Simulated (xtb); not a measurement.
# GFN-FF run of CH7FSi2 (SMILES F[SiH2]C[SiH3])

Wanted: energy and forces of CH7FSi2. 

The calculation is run with xtb 6.7.1.

5 further runs of the same task are left out: 5 set aside as unsound or not needed.

## (1) Starting point

CH7FSi2: 11 atoms, total charge 0, spin state singlet. SMILES: `F[SiH2]C[SiH3]`. The coordinates come from a PBE0-D4/def2-TZVP relaxation. This is one conformer, not always the lowest.

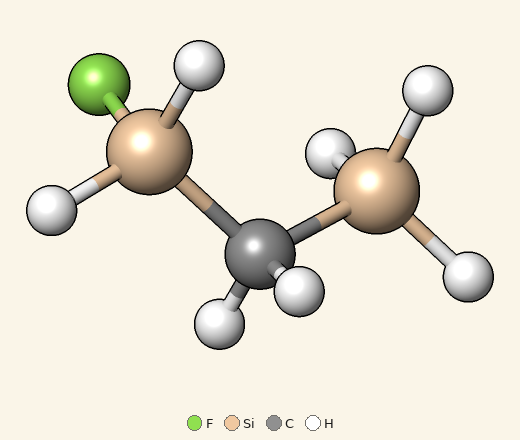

The structure, seen from a chosen angle (fluorine green, silicon light orange, carbon grey, hydrogen white).

## (2) Energy and gradient at GFN-FF

File input.xyz:

```xyz
11

F     -1.62910000     1.66740000     0.20200000
Si    -0.06920000     1.49840000     0.53440000
C      0.34920000    -0.30590000     0.60550000
Si    -0.15720000    -1.30690000    -0.89970000
H      0.69400000     2.17290000    -0.54500000
H      0.17570000     2.17750000     1.83140000
H      1.43710000    -0.38520000     0.72260000
H     -0.10130000    -0.75110000     1.49890000
H     -1.63640000    -1.38840000    -0.99570000
H      0.36990000    -0.66570000    -2.13410000
H      0.39260000    -2.68600000    -0.81220000
```

Command:

```sh
xtb input.xyz -c 0 --grad --gff > run.log
```

Standard output:

```text
* xtb version 6.7.1
   ID    Z sym.   atoms
    1    9 F      1
    2   14 Si     2, 4
    3    6 C      3
    4    1 H      5-11

           -------------------------------------------------
          |                Calculation Setup                |
           -------------------------------------------------

          program call               : xtb input.xyz -c 0 --grad --gff
          coordinate file            : input.xyz
          omp threads                :                     1

          ==================== Thresholds ====================
          CN  :   150.00000
          rep :   500.00000
          disp:  2500.00000
          HB1 :   250.00000
          HB2 :   450.00000

          Pauling EN used:
          Z : 1  EN :  2.20
          Z : 6  EN :  2.55
          Z : 9  EN :  3.98
          Z :14  EN :  1.90
          electric field strengths (au): 0.000

           -------------------------------------------------
          |           Force Field Initialization            |
           -------------------------------------------------

          distances ...
          ----------------------------------------
          generating topology and atomic info file ...
          pair mat ...
          computing topology distances matrix with Floyd-Warshall algo ...
          making topology EEQ charges ...
          #fragments for EEQ constrain: 1
          ----------------------------------------
          generating topology and atomic info file ...
          pair mat ...
          computing topology distances matrix with Floyd-Warshall algo ...
          making topology EEQ charges ...
          #fragments for EEQ constrain: 1
          rings ...
          # BATM   54
          # H in HB   5

  atom   neighbors  erfCN metchar sp-hybrid imet pi  qest     coordinates
    1  F       1    0.98   0.00         0    0    0  -0.358   -3.078553    3.150929    0.381725
    2  Si      4    3.50   0.05         3    0    0   0.237   -0.130769    2.831566    1.009870
    3  C       4    3.48   0.00         3    0    0  -0.078    0.659892   -0.578067    1.144229
    4  Si      4    3.49   0.07         3    0    0   0.055   -0.297065   -2.469683   -1.700187
    5  H       1    0.95   0.01         0    0    0   0.004    1.311470    4.106186   -1.029901
    6  H       1    0.95   0.01         0    0    0   0.004    0.332025    4.114879    3.460844
    7  H       1    0.97   0.01         0    0    0   0.044    2.715725   -0.727923    1.365516
    8  H       1    0.97   0.00         0    0    0   0.044   -0.191429   -1.419373    2.832510
    9  H       1    0.95   0.01         0    0    0   0.016   -3.092348   -2.623696   -1.881600
   10  H       1    0.95   0.01         0    0    0   0.016    0.699010   -1.257991   -4.032865
   11  H       1    0.95   0.01         0    0    0   0.016    0.741906   -5.075804   -1.534836

          #atoms :   11
          #bonds :   10
          #angl  :   18
          #tors  :   18
          #nmol  :   1
          #optfrag :   1
           -------------------------------------------------
          |                   G F N - F F                   |
          |          A general generic force-field          |
          |                  Version 1.0.3                  |
           -------------------------------------------------
          Number of HB bonds (bound hydrogen)     42
          Number of HB bonds (unbound hydrogen)   18
          Number of XB bonds                      0

 E+G (total)                   0 d,  0 h,  0 min,  0.000 sec
 distance/D3 list               ...        0 min,  0.000 sec (  1.090%)
 non bonded repulsion           ...        0 min,  0.000 sec ( 16.210%)
 dCN                            ...        0 min,  0.000 sec (  3.813%)
 EEQ energy and q               ...        0 min,  0.000 sec (  9.259%)
 D3                             ...        0 min,  0.000 sec ( 14.275%)
 EEQ gradient                   ...        0 min,  0.000 sec (  4.939%)
 bonds                          ...        0 min,  0.000 sec (  8.351%)
 bend and torsion               ...        0 min,  0.000 sec ( 11.867%)
 bonded ATM                     ...        0 min,  0.000 sec (  7.370%)
 HB/XB (incl list setup)        ...        0 min,  0.000 sec ( 17.871%)

         :::::::::::::::::::::::::::::::::::::::::::::::::::::
         ::                     SUMMARY                     ::
         :::::::::::::::::::::::::::::::::::::::::::::::::::::
         :: total energy              -1.166872959290 Eh    ::
         :: gradient norm              0.023114880808 Eh/a0 ::
         ::.................................................::
         :: bond energy               -1.205674187320 Eh    ::
         :: angle energy               0.030857053597 Eh    ::
         :: torsion energy             0.000030684054 Eh    ::
         :: repulsion energy           0.046389166043 Eh    ::
         :: electrostat energy        -0.032927233790 Eh    ::
         :: dispersion energy         -0.005127134922 Eh    ::
         :: HB energy                  0.000000000000 Eh    ::
         :: XB energy                  0.000000000000 Eh    ::
         :: bonded atm energy         -0.000421306952 Eh    ::
         :: external energy            0.000000000000 Eh    ::
         :: add. restraining           0.000000000000 Eh    ::
         :: total charge               0.000000000000 e     ::
         :::::::::::::::::::::::::::::::::::::::::::::::::::::

           -------------------------------------------------
          |                Property Printout                |
           -------------------------------------------------

molecular dipole:
                 x           y           z       tot (Debye)
 q only:        0.972      -0.672      -0.005       3.004

           -------------------------------------------------
          | TOTAL ENERGY               -1.166872959290 Eh   |
          | GRADIENT NORM               0.023114880808 Eh/α |
           -------------------------------------------------
########################################################################
[WARNING] Runtime exception occurred
-1- gfnff_setup: Could not read topology file.
########################################################################

------------------------------------------------------------------------
------------------------------------------------------------------------
 total:
 * wall-time:     0 d,  0 h,  0 min,  0.002 sec
 *  cpu-time:     0 d,  0 h,  0 min,  0.002 sec
 * ratio c/w:     0.999 speedup
 SCF:
 * wall-time:     0 d,  0 h,  0 min,  0.000 sec
 *  cpu-time:     0 d,  0 h,  0 min,  0.000 sec
 * ratio c/w:     0.999 speedup
```

Standard error:

```text
normal termination of xtb
```

Wall time 0.021 s (1 thread of Intel Xeon 6975P-C (Granite Rapids), shared host).

## (3) What came out

At GFN-FF:

| quantity | value |
| --- | --- |
| steric energy (arbitrary zero) | -1.16687 Eh |
| dipole moment (from atomic charges) | 3.00 D |
| dispersion energy | -13.46 kJ/mol |
| largest force on an atom | 0.731 eV/Å |

In words: The largest force is 0.73 eV/Å: the shape isn't a stationary point for this species at this level.
